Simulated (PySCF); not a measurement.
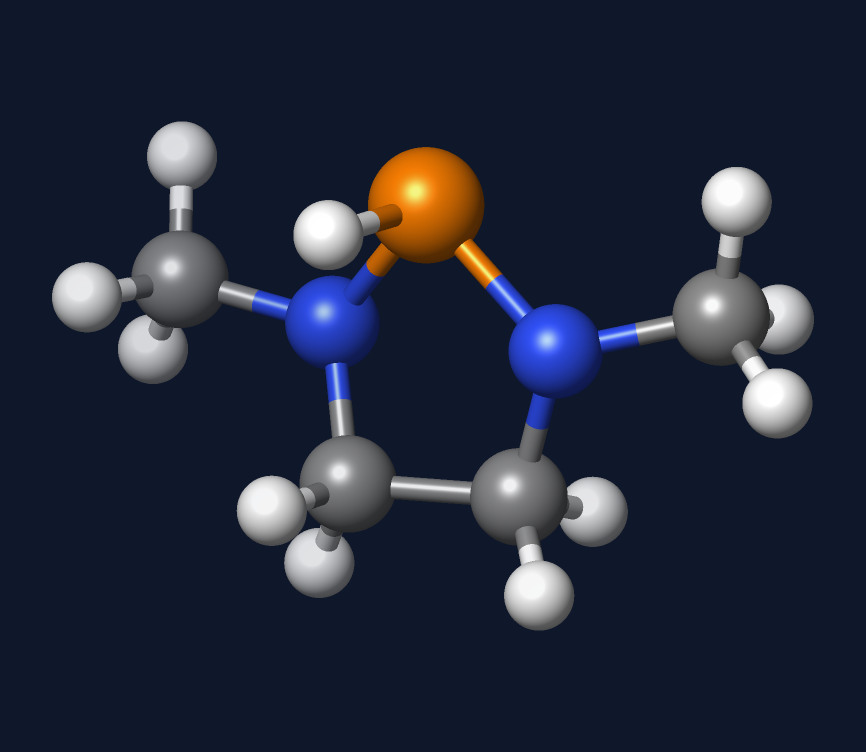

The picture shows a molecular structure as a ball-and-stick model. Every bond is drawn as one stick, whatever its order. Colours: carbon grey, nitrogen blue, phosphorus orange, hydrogen white.

The computed structure is the end point of a GFN2-xTB optimisation. No frequency run is at hand to confirm it as a minimum.

Which formula does it have?

C₄H₁₁N₂P, 18 atoms: 4 carbon, 11 hydrogen, 2 nitrogen and 1 phosphorus.

Count the bonded pairs by element.

10 C–H, 4 C–N, 2 N–P, 1 C–C, 1 P–H.

The parts below concern this one geometry. Atoms keep their numbers from picture to picture.

**Geometry**

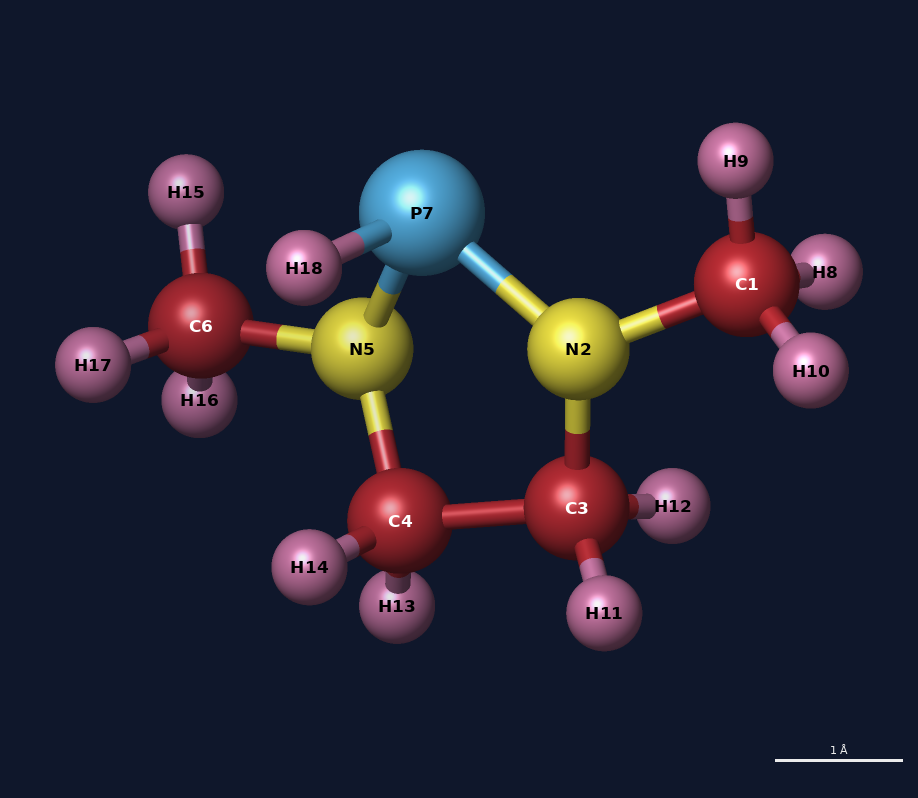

Atoms carry their numbers in the input. No frequency run is at hand to confirm it as a minimum.

Estimate the angles C1–N2–C3, C1–N2–P7, N2–C1–H9, N2–C1–H10, C3–N2–P7, C4–C3–H11, C4–C3–H12, C4–N5–C6, C4–N5–P7, N5–C6–H15, N5–C6–H17, N5–P7–H18.

```
    angle  degrees
 C1–N2–C3    114.2
 C1–N2–P7    119.7
 N2–C1–H9    109.0
N2–C1–H10    108.9
 C3–N2–P7    112.0
C4–C3–H11    112.0
C4–C3–H12    110.1
 C4–N5–C6    115.6
 C4–N5–P7    108.4
N5–C6–H15    108.8
N5–C6–H17    112.8
N5–P7–H18     98.7
```

**Dipole moment**

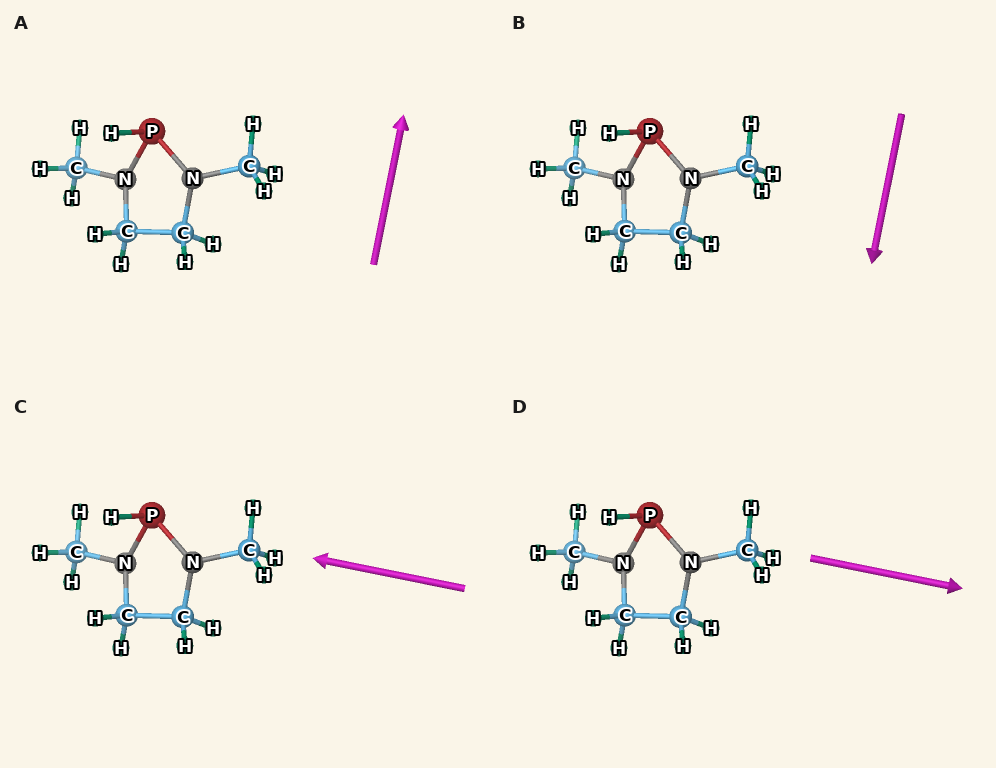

The same molecule four times, each with an arrow. No frequency run is at hand to confirm it as a minimum. Level of theory: ωB97X-D/def2-SVPD, gas phase (PySCF 2.14.0).

Which arrow points along the dipole moment, from the negative to the positive end?

B. The dipole moment is 1.46 D.

**Polarisability**

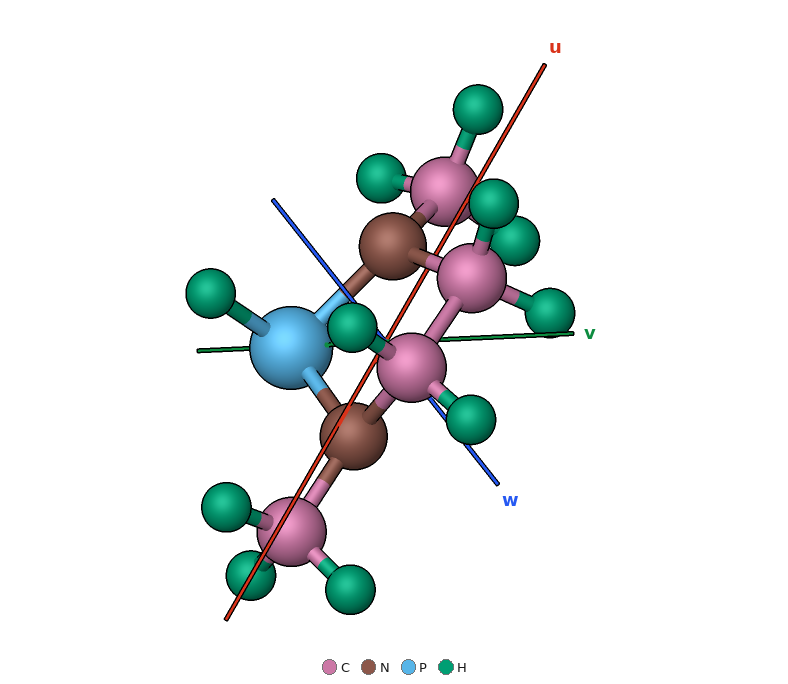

The lines u, v and w are the principal axes of the static dipole polarisability. No frequency run is at hand to confirm it as a minimum. Computed with ωB97X-D/def2-SVPD (PySCF 2.14.0).

Along which axis is the molecule most polarisable, and along which least?

Most along u, least along w.

Give the three principal values.

u 100.0, v 87.0, w 76.0 bohr³; mean 87.6, anisotropy 20.8 bohr³.

**Excitation**

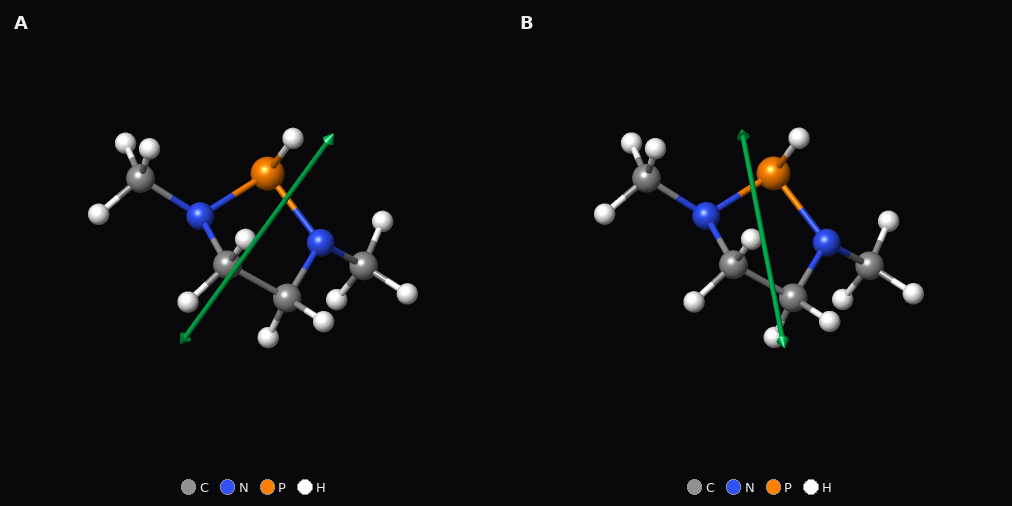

The double arrows show the directions of two transition dipoles from the ground state (lengths mean nothing). No frequency run is at hand to confirm it as a minimum. Level of theory: TDDFT ωB97X-D/def2-SVPD, vertical, gas phase, core orbitals frozen in the response (PySCF 2.14.0).

One belongs to singlet state 3 and one to singlet state 4. Which is which?

A: state 3, 5.95 eV (208 nm), oscillator strength 0.021, mainly HOMO−1 → LUMO (weight 0.67).
B: state 4, 6.56 eV (189 nm), oscillator strength 0.024, of mixed character, with the largest part HOMO → LUMO+3 (weight 0.47).

The geometry is semi-empirical. Around P such bond lengths and angles can be off by a tenth of an ångström or more and by several degrees, and values that hang on the shape move with them.

The TDDFT wB97X-D/def2-SVPD run behind this (18 atoms in its input) took 49 s of wall time on one thread of Arm Neoverse V2, with a peak memory of 0.99 GiB. The host was shared with other jobs.
